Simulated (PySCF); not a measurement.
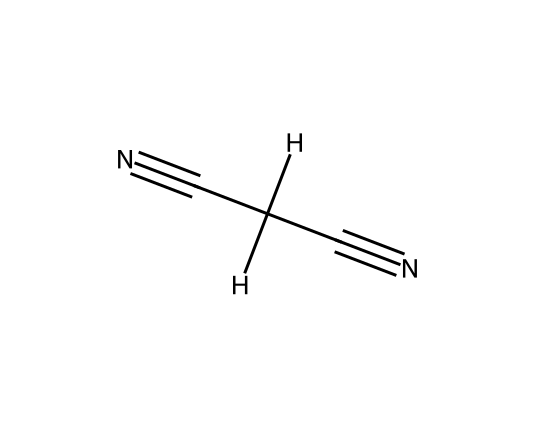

Simulated data, not a measurement (program: PySCF).

Skeletal drawing of a molecule.

Q: Give its SMILES.

A: N#CCC#N

Q: What is the molecular formula?

A: C3H2N2.

Q: An optimisation with PBE0-D3(BJ)/def2-SVP gave a structure of which point group?

A: C2v.

Time and hardware: the PBE0-D3(BJ)/def2-SVP geometry optimisation behind this (7 atoms in its input) needed 5 s on one thread (processor not recorded).
